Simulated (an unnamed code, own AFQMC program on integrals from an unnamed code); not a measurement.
# TiB (doublet): AFQMC on the coupled-cluster ladder at distance Ti1–B2 = 3.451 Å, def2-SVP, part 2 of 2

unnamed code, Gaussian basis, and an in-house AFQMC program on its integrals; all values are calculated; def2-SVP, frozen cores. Earlier steps stand in the parts before.

## 12. Phaseless AFQMC, CISD trial on ROHF

It reads the integrals that the CCSD(T) run on this determinant wrote.

Launch:

```bash
afqmc ham --method phaseless --trial cisd --walkers 60 --populations 1 --least-time 40 --time-step 0.005 --steps-per-block 50 --equilibration-blocks 40 --max-blocks 300 --target-error 0.00064 --factor-cut 1e-05 --start spin_pure --seed 8659 --release-times 0.24,0.6,1.2,2,3,4.2 --release-step 0.04 --release-every 4 --taylor-order 6
```

What it wrote:

```text
orbitals 35  electrons 4 3  factors 268 of 494
reference energy -872.65899667 Eh
CCSD correlation -0.22073167 Eh in 56 cycles, weight of the determinant in the CISD state 0.1878
energy of the start -872.879709 Eh
 block  time / (1/Eh)  mean weight  energy / Eh
     1     0.250  1.0001  -872.874545
     2     0.500  0.9997  -872.872194
     3     0.750  1.0007  -872.873677
     4     1.000  1.0000  -872.873836
     5     1.250  1.0000  -872.872308
     6     1.500  0.9991  -872.875064
     7     1.750  0.9991  -872.873613
     8     2.000  0.9994  -872.873688
     9     2.250  0.9993  -872.873329
    10     2.500  1.0007  -872.871800
    17     4.250  1.0003  -872.876532
    25     6.250  1.0003  -872.887298
    33     8.250  0.9989  -872.893450
    41    10.250  1.0009  -872.883457
    49    12.250  0.9996  -872.867471
    57    14.250  0.9992  -872.892207
    65    16.250  0.9994  -872.855824
    73    18.250  0.9997  -872.869067
    81    20.250  1.0008  -872.861550
    89    22.250  1.0021  -872.879494
    97    24.250  1.0029  -872.867018
   105    26.250  1.0019  -872.884318
   113    28.250  0.9985  -872.866269
   121    30.250  1.0003  -872.864486
   129    32.250  0.9999  -872.879256
   137    34.250  0.9851  -872.870577
   145    36.250  1.0009  -872.874045
   153    38.250  1.0040  -872.875940
   161    40.250  0.9974  -872.879691
   169    42.250  0.9987  -872.854994
   177    44.250  1.0018  -872.899156
   185    46.250  0.9990  -872.876070
   193    48.250  1.0020  -872.863232
   201    50.250  1.0003  -872.865362
   209    52.250  0.9997  -872.890600
   217    54.250  0.9991  -872.885018
   225    56.250  1.0001  -872.854425
   233    58.250  1.0012  -872.886024
   241    60.250  1.0014  -872.852166
   249    62.250  1.0010  -872.854831
   257    64.250  0.9969  -872.886101
   265    66.250  1.0014  -872.860475
   273    68.250  1.0024  -872.871330
   281    70.250  0.9989  -872.900431
   289    72.250  1.0002  -872.867801
   297    74.250  0.9990  -872.881697
   305    76.250  1.0035  -872.878275
   313    78.250  1.0008  -872.881942
   321    80.250  0.9943  -872.861307
   329    82.250  1.0009  -872.852805
   337    84.250  0.9968  -872.888985
blocks merged  error / Eh  count
     1  0.000691  300
     2  0.000862  150
     4  0.000995  75
     8  0.001189  37
    16  0.001099  18
    32  0.001442  9
released: time / (1/Eh)  energy / Eh  error  mean overlap
  0.24  -872.874277  0.001289  0.9939
  0.60  -872.874760  0.001507  0.9979
  1.20  -872.876999  0.002124  1.0216
  2.00  -872.875837  0.002763  0.9933
  3.00  -872.889212  0.004467  0.9202
  4.20  -872.892828  0.011837  1.0472
energy -872.873373 +/- 0.001189 Eh
```

Energy -23752.0945 ± 0.0324 eV. Caveats: constraint bias not in the error; error above the target; large difference.

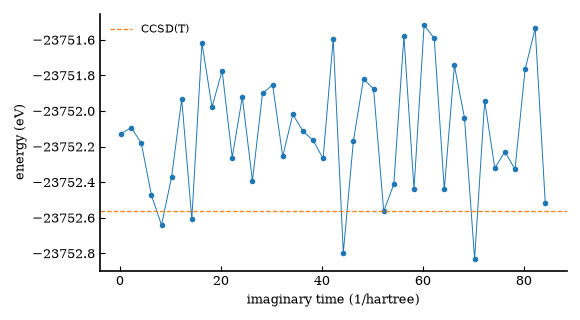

Block energies along the walk.

## 13. Phaseless AFQMC, single-determinant trial on ROHF

It reads the integrals that the CCSD(T) run on this determinant wrote.

Launch:

```bash
afqmc ham --method phaseless --trial hf --walkers 120 --populations 1 --least-time 40 --time-step 0.005 --steps-per-block 20 --equilibration-blocks 160 --max-blocks 600 --target-error 0.0019200000000000003 --factor-cut 1e-05 --start spin_pure --seed 4472 --taylor-order 6
```

What it wrote:

```text
orbitals 35  electrons 4 3  factors 268 of 494
reference energy -872.65899667 Eh
CCSD correlation -0.22073167 Eh in 56 cycles, weight of the determinant in the CISD state 0.1878
energy of the start -872.658999 Eh
 block  time / (1/Eh)  mean weight  energy / Eh
     1     0.100  1.0015  -872.675064
     2     0.200  1.0012  -872.687388
     3     0.300  1.0002  -872.697496
     4     0.400  1.0004  -872.709710
     5     0.500  1.0013  -872.721775
     6     0.600  1.0001  -872.733968
     7     0.700  1.0005  -872.740131
     8     0.800  1.0007  -872.743374
     9     0.900  1.0000  -872.747373
    10     1.000  0.9999  -872.751630
    20     2.000  1.0007  -872.874075
    39     3.900  0.9998  -872.866534
    58     5.800  1.0000  -872.807454
    77     7.700  1.0004  -872.852501
    96     9.600  0.9996  -872.837214
   115    11.500  0.9994  -872.814058
   134    13.400  0.9999  -872.846369
   153    15.300  0.9996  -872.814434
   172    17.200  1.0004  -872.800396
   191    19.100  1.0004  -872.808350
   210    21.000  1.0014  -872.812493
   229    22.900  1.0008  -872.842995
   248    24.800  0.9994  -872.847139
   267    26.700  0.9992  -872.794266
   286    28.600  1.0013  -872.813482
   305    30.500  1.0000  -872.862149
   324    32.400  1.0010  -872.788097
   343    34.300  0.9990  -872.812602
   362    36.200  0.9993  -872.833824
   381    38.100  1.0026  -872.864681
   400    40.000  0.9999  -872.809595
   419    41.900  0.9997  -872.809231
   438    43.800  1.0035  -872.826129
   457    45.700  1.0017  -872.832426
   476    47.600  1.0007  -872.792568
   495    49.500  1.0009  -872.798514
   514    51.400  1.0007  -872.803045
   533    53.300  1.0013  -872.820743
   552    55.200  1.0016  -872.805514
   571    57.100  0.9997  -872.776338
   590    59.000  0.9987  -872.774589
   609    60.900  0.9993  -872.821349
   628    62.800  1.0005  -872.785321
   647    64.700  1.0016  -872.849806
   666    66.600  1.0014  -872.836953
   685    68.500  1.0018  -872.809721
   704    70.400  0.9983  -872.820477
   723    72.300  0.9990  -872.812376
   742    74.200  1.0020  -872.792933
blocks merged  error / Eh  count
     1  0.000937  600
     2  0.001240  300
     4  0.001619  150
     8  0.002117  75
    16  0.002542  37
    32  0.003339  18
    64  0.003797  9
energy -872.818625 +/- 0.003339 Eh
```

Energy -23750.6047 ± 0.0909 eV. The run doesn't count as converged. Caveats: constraint bias not in the error; error not settled; error above the target; large difference.

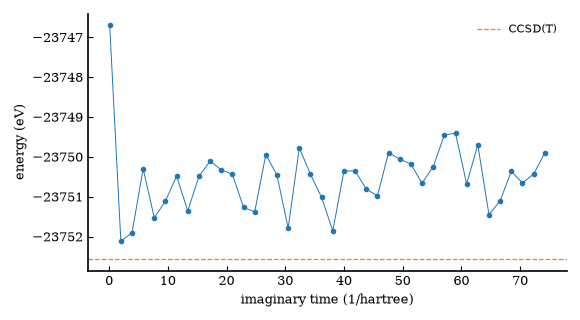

Block energies along the walk.

## 14. All levels side by side

On the UHF determinant, counted from CCSDT(Q) (a yardstick, not exact):

```tsv
level	energy (eV)	from CCSDT(Q) (kJ/mol)	statistical error (kJ/mol)
HF	-23749.8401	+268.9	
MP2	-23751.4890	+109.8	
CCSD	-23752.4837	+13.8	
CCSD(T)	-23752.5764	+4.8	
CCSDT(Q)	-23752.6266	0.0	
Phaseless AFQMC, CISD trial, step 0.005, 60 walkers	-23752.5949	+3.1	1.4
```

On the ROHF determinant, counted from CCSD(T) (a yardstick, not exact):

```tsv
level	energy (eV)	from CCSD(T) (kJ/mol)	statistical error (kJ/mol)
HF	-23746.2610	+607.7	
MP2	-23749.3619	+308.6	
CCSD	-23752.2674	+28.2	
CCSD(T)	-23752.5598	0.0	
Phaseless AFQMC, CISD trial, step 0.005, 60 walkers	-23752.0945	+44.9	3.1
```

The functionals' totals stand on their own zeros and serve differences with other points: PBE -23771.862 eV; r2SCAN -23777.895 eV; PBE0 -23772.886 eV; B3LYP -23780.071 eV; B2PLYP -23771.941 eV.

## 15. What came out

This closing draws on all 2 parts.

| quantity | value |
| --- | --- |
| CCSD(T) on UHF from CCSDT(Q) | +4.8 kJ/mol |
| Phaseless AFQMC, CISD trial on UHF from CCSDT(Q) | +3.1 ± 1.4 kJ/mol |
| Phaseless AFQMC, CISD trial on ROHF from CCSD(T) | +44.9 ± 3.1 kJ/mol |

In words: On UHF the phaseless walk with the CISD trial lies +3.1 kJ/mol from CCSDT(Q), within three error bars. On ROHF the phaseless walk with the CISD trial lies +44.9 kJ/mol from CCSD(T), 14 times its error bar. Error bars are statistical and leave out the constraint, the time step and what remains of the start.
